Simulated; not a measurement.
# Cd₃SeS₂: band-structure calculation (part 1 of 2)

System: Cd₃SeS₂ (12 atoms in the cell).
Method: DFT PBE, scalar-relativistic, plane waves, PAW, no spin polarisation.

The structure was made by a generator, so it may or may not be a known phase.

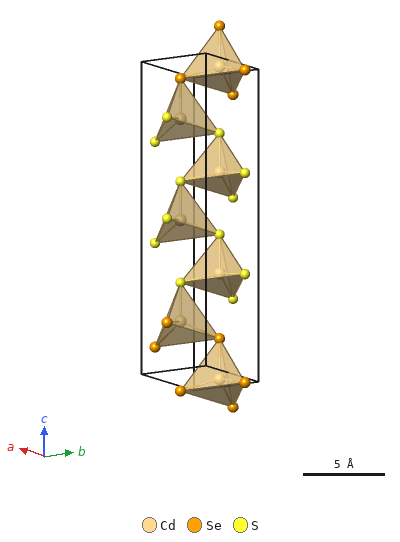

Figure 1. The input geometry (polyhedral view of the cell of the calculation, seen at an oblique angle; polyhedra are completed across the faces of the cell). An atom can appear more than once, as a periodic image.

### Input file
```yaml
crystal:
  lattice:
    - [4.2575171198, 2.89e-08, 0.0]
    - [-2.1287585849, 3.6871179684, 0.0]
    - [0.0, 0.0, 20.8188328]
  atoms:
    - { symbol: Cd, position: [0.3333333333, 0.6666666667, 0.001669] }
    - { symbol: Cd, position: [0.3333333333, 0.6666666667, 0.339417] }
    - { symbol: Cd, position: [0.3333333333, 0.6666666667, 0.663445] }
    - { symbol: Cd, position: [0.6666666667, 0.3333333333, 0.177618] }
    - { symbol: Cd, position: [0.6666666667, 0.3333333333, 0.501424] }
    - { symbol: Cd, position: [0.6666666667, 0.3333333333, 0.825467] }
    - { symbol: Se, position: [0.3333333333, 0.6666666667, 0.130345] }
    - { symbol: Se, position: [0.6666666667, 0.3333333333, 0.954509] }
    - { symbol: S, position: [0.3333333333, 0.6666666667, 0.46303] }
    - { symbol: S, position: [0.3333333333, 0.6666666667, 0.787079] }
    - { symbol: S, position: [0.6666666667, 0.3333333333, 0.300955] }
    - { symbol: S, position: [0.6666666667, 0.3333333333, 0.625043] }
basis:
  ecutwfc: 420
kpoints:
  mp_grid: { grid: [6, 6, 2] }
  band_path:
    path:
      - [[0.0, 0.0, 0.0], [0.5, 0.0, 0.0], [0.33333333, 0.33333333, 0.0], [0.0, 0.0, 0.0], [0.0, 0.0, 0.5], [0.5, 0.0, 0.5], [0.33333333, 0.33333333, 0.5], [0.0, 0.0, 0.5]]
      - [[0.5, 0.0, 0.5], [0.5, 0.0, 0.0]]
      - [[0.33333333, 0.33333333, 0.5], [0.33333333, 0.33333333, 0.0]]
    npoints: 10
hamiltonian:
  xc: pbe
scf:
  occupations: { method: gaussian, width: 0.02 }
  n_extra_bands: 30
output:
  forces: true
  stress: true
  eigenvalues: true
  populations: true
  dos: { projected: true, de: 0.02, nscf_kmesh: { grid: [9, 9, 3] } }
  bader: false
  write_density: true
  write_potential: true
  elf: true
  volumetric_format: npy
```

Launched with:
```bash
dft run input.yaml --threads 4 --pin off --max-ram 8192MiB --backend cpu --events-out ev --progress --plain --runs-dir out
```

### Output
```
scf.n_extra_bands = 30 over 88 filled bands (N_el = 176.0): the run solves 118 bands
Engine: dft, x86_64-unknown-linux-gnu
Pseudopotentials: kind: paw
Pseudopotential: Cd, paw, valence charge 20, recommended cutoff 420 eV (normal), Cd.paw
Pseudopotential: Se, paw, valence charge 16, recommended cutoff 420 eV (normal), Se.paw
Pseudopotential: S, paw, valence charge 6, recommended cutoff 420 eV (normal), S.paw
Functional definition: PBE
  parameter kappa = 0.804
  parameter beta = 0.06672455060314922
  exchange = pbe_x(kappa = kappa, mu = beta*pi^2/3)
  correlation = pbe_c(beta = beta)
Crystal: 12 atoms, lattice volume = 326.813 Å³
Basis set: ecut = 420 eV, 6351 PW (Γ), exchange–correlation on 60×60×288 points (8 copies of the dense FFT grid, shifted against one another)
Bands: 118, of which v1, the nominal top of the filled ones, is band 88 counted from 1 (87 counted from 0)
Symmetry: 6 space group operations
Space group: P3m1 (ITA 156), of the structure as read, at distance tolerance 6.9e-5 Å
k-points: 14 of 72 (time reversal used)
Non-local potential: Cd, projectors of the file, l = 0: 3, l = 1: 2, l = 2: 2, l = 3: 1
Non-local potential: Se, projectors of the file, l = 0: 2, l = 1: 2, l = 2: 3, l = 3: 1
Non-local potential: S, projectors of the file, l = 0: 2, l = 1: 2, l = 2: 2
PAW form: soft (Blöchl's): semilocal exchange-correlation on the pseudo side does not see the compensation charge
PAW one-centre angular grid: Cd, 590 points (default); XC on 64 Gauss nodes
PAW one-centre angular grid: Se, 590 points (default); XC on 64 Gauss nodes
PAW one-centre angular grid: S, 110 points (default); XC on 64 Gauss nodes
Initial density: superposition of atomic densities (neutral atoms: chi_scale 0, normalization atom), corrected by the library's trained network
Initial wavefunctions: pseudopotential atomic-orbital guess
Functional: x = pbe(κ = 0.804, μ = 0.2195149727645171), c = pbe(β = 0.06672455060314922)
SCF iter   1: F=—  HF=-64080.825678 eV  |F-HF|=—  |Δ(HF+E_count)|=         —  Δρ=7.30e-4  dr2=4.45e-3  ethr=1.77e-3  ⟨swp⟩=6.0  Hψ=6252  notcnv=0  defer=91
preconditioner: auto → Resta (q_TF=auto, 2.461 Å⁻¹)  ε∞=3.8  [insulator: Δε(μ)=0.633 eV  Ē_g=12.856 eV  σ=0.020 eV  W_gap=1.00  n_scr=82 (ndim 8)  ℏωp=21.3 eV  f_vac=0.169  D(μ)=0.00/eV (n_scr^D=0)  ε∞_Penn≈3.8]
SCF iter   2: F=—  HF=-64080.828753 eV  |F-HF|=—  |Δ(HF+E_count)|=   3.07e-3  Δρ=3.93e-4  dr2=8.76e-4  ethr=2.53e-6  ⟨swp⟩=2.0  Hψ=2674  notcnv=0  defer=275
SCF iter   3: F=—  HF=-64080.828895 eV  |F-HF|=—  |Δ(HF+E_count)|=   1.42e-4  Δρ=1.49e-4  dr2=9.07e-5  ethr=4.98e-7  ⟨swp⟩=2.0  Hψ=2146  notcnv=0  defer=275
SCF iter   4: F=—  HF=-64080.828484 eV  |F-HF|=—  |Δ(HF+E_count)|=   4.11e-4  Δρ=6.48e-5  dr2=1.95e-5  ethr=5.16e-8  ⟨swp⟩=2.1  Hψ=2075  notcnv=0  defer=275
SCF iter   5: F=—  HF=-64080.828507 eV  |F-HF|=—  |Δ(HF+E_count)|=   2.37e-5  Δρ=1.95e-5  dr2=2.24e-6  ethr=1.11e-8  ⟨swp⟩=2.0  Hψ=2075  notcnv=0  defer=275
SCF iter   6: F=—  HF=-64080.828509 eV  |F-HF|=—  |Δ(HF+E_count)|=   1.45e-6  Δρ=7.40e-6  dr2=2.31e-7  ethr=1.27e-9  ⟨swp⟩=2.0  Hψ=2217  notcnv=0  defer=275
SCF iter   7: F=-64080.828509 eV  HF=-64080.828509 eV  |F-HF|=4.33e-8  |Δ(HF+E_count)|=   3.53e-7  Δρ=2.47e-6  dr2=3.45e-8  ethr=5.68e-11  ⟨swp⟩=15.6  Hψ=12017  notcnv=0
SCF 1 converged in 7 iterations: F = -64080.828509 eV  dr2 = 3.45e-8
  greatest PAW one-centre occupation: 1.000 electrons in one spin orbital (limit 2), on the Cd atom at site 0 (counted from 0), in its partial waves of l = 0
NSCF: frozen V_eff on 93 k-points
NSCF: frozen V_eff on 31 k-points
SCF converged after 7 iterations
Free energy (F): -64080.828509 eV
Harris-Foulkes:  -64080.828509 eV  (|F-HF|=4.33e-8)
Internal energy: -64080.828509 eV  (E = F + TS)
E sigma→0 (E₀):  -64080.828509 eV
Fermi energy:    7.002361 eV
--- Per-component energies (eV) ---
  E_band       = -3907.381060
  E_kinetic    = 3688.934464
  E_local      = -31643.910097  (includes V_loc(G=0)·N_el)
  E_nonlocal   = -875.540708
  E_hartree    = 14810.361030
  E_xc         = -1654.601648
  E_vxc        = -1872.100786  (∫ρ·V_xc dr)
  E_paw        = -30725.417053  (= ΣΔE_a)
  E_vpaw       = -2825.505732  (= ΣTr[D̂ρ^β])
  E_aug_tail   = -0.001154  (compensation charges beyond the density's cutoff)
  E_ewald      = -17680.653343
  E_smearing   = -0.000000  (= −TS)
  E_closure    = -0.000000  (closes the sum)
  Σ components = -64080.828509   (vs F -64080.828509, Δ=0.00e0)
--- Forces (eV/Å), atoms counted from 1 ---
  atom   1  Cd    -0.00000000    -0.00000000    -0.00174277
  atom   2  Cd    -0.00000000    -0.00000000    -0.00083484
  atom   3  Cd    -0.00000000    -0.00000000    -0.00097172
  atom   4  Cd     0.00000000     0.00000000    -0.00190062
  atom   5  Cd     0.00000000     0.00000000    -0.00109987
  atom   6  Cd     0.00000000     0.00000000    -0.00083404
  atom   7  Se    -0.00000000    -0.00000000     0.00136178
  atom   8  Se     0.00000000     0.00000000     0.00199091
  atom   9  S     -0.00000000    -0.00000000     0.00093894
  atom  10  S     -0.00000000    -0.00000000     0.00015443
  atom  11  S      0.00000000     0.00000000     0.00185148
  atom  12  S      0.00000000     0.00000000     0.00114615
  max |Σ_I F_I| component: 5.98e-5 eV/Å
--- Stress (GPa, compression-positive) ---
       -0.001957       0.000000      -0.000000
        0.000000      -0.001957      -0.000000
       -0.000000      -0.000000       0.003931
  P = ⅓ Tr σ = 0.0000 GPa (0.000 kbar)
--- Band table (eV; the first three rows and the last of 14) ---
  k-point 0: bands = ["-94.9644", "-94.9327", "-94.9103", "-94.9028", "-94.8757", "-94.8508", "-56.0361", "-56.0357", "-56.0357", "-56.0044", "-56.0042", "-56.0042", "-55.9902", "-55.9764", "-55.9764", "-55.9745", "-55.9743", "-55.9743", "-55.9500", "-55.9500", "-55.9371", "-55.9204", "-55.9199", "-55.9199", "-39.8997", "-39.8941", "-39.8941", "-39.8817", "-39.8817", "-39.8457", "-39.8405", "-39.8405", "-39.8292", "-39.8292", "-5.7415", "-5.6428", "-5.6270", "-5.4659", "-5.4424", "-5.3445", "-1.2391", "-1.2391", "-1.2121", "-1.2024", "-1.2024", "-1.1779", "-1.1779", "-1.1461", "-1.1461", "-1.1265", "-1.1061", "-1.1061", "-1.0895", "-1.0620", "-1.0620", "-0.8905", "-0.8905", "-0.8491", "-0.8491", "-0.8261", "-0.8261", "-0.8155", "-0.7962", "-0.7937", "-0.7937", "-0.7910", "-0.7910", "-0.7590", "-0.7590", "-0.5025", "2.3285", "3.1618", "3.2108", "4.8505", "4.9142", "5.5808", "5.5808", "5.7423", "5.7423", "5.9322", "5.9322", "6.1534", "6.1534", "6.3554", "6.3668", "6.3668", "6.6789", "6.6789", "7.3253", "8.5477", "8.6205", "8.8553", "9.0246", "9.2701", "12.2086", "12.4588", "12.6532", "12.6532", "12.7918", "12.7918", "12.8780", "12.8780", "12.9061", "12.9846", "13.1105", "13.3194", "13.3194", "13.3592", "13.3592", "13.7793", "13.7793", "13.9477", "16.0686", "16.0686", "16.4500", "16.6589", "16.6960", "16.8107"]
  k-point 1: bands = ["-94.9644", "-94.9327", "-94.9103", "-94.9028", "-94.8757", "-94.8508", "-56.0361", "-56.0357", "-56.0357", "-56.0044", "-56.0042", "-56.0042", "-55.9902", "-55.9764", "-55.9764", "-55.9745", "-55.9743", "-55.9743", "-55.9500", "-55.9500", "-55.9371", "-55.9204", "-55.9199", "-55.9199", "-39.8997", "-39.8941", "-39.8941", "-39.8817", "-39.8817", "-39.8457", "-39.8405", "-39.8405", "-39.8292", "-39.8292", "-5.7318", "-5.6870", "-5.5447", "-5.5433", "-5.4059", "-5.3514", "-1.2391", "-1.2391", "-1.2088", "-1.2024", "-1.2024", "-1.1777", "-1.1777", "-1.1555", "-1.1464", "-1.1464", "-1.1059", "-1.1059", "-1.0621", "-1.0621", "-0.9933", "-0.9823", "-0.8904", "-0.8904", "-0.8498", "-0.8498", "-0.8250", "-0.8250", "-0.7960", "-0.7960", "-0.7892", "-0.7892", "-0.7590", "-0.7590", "-0.6226", "-0.5821", "2.5312", "2.6127", "3.9927", "3.9955", "5.5836", "5.5836", "5.7114", "5.7315", "5.7315", "5.8322", "5.9522", "5.9522", "6.1344", "6.1344", "6.3749", "6.3749", "6.6777", "6.6777", "7.8519", "7.8958", "8.8479", "8.9036", "9.0395", "9.2583", "12.3096", "12.4185", "12.6435", "12.6592", "12.6592", "12.7441", "12.7441", "12.9449", "13.0303", "13.0303", "13.0689", "13.0689", "13.5622", "13.5811", "13.5811", "13.6954", "13.6954", "13.7114", "16.2068", "16.2068", "16.3560", "16.3560", "16.4380", "16.4993"]
```

Timing: the PBE single point behind this (12 atoms in its input) needed 97 s on 4 threads of AMD EPYC 7R43 (Zen 3), with a peak memory of 2.4 GiB. The host was shared, so the time is rough. The program was a development build.
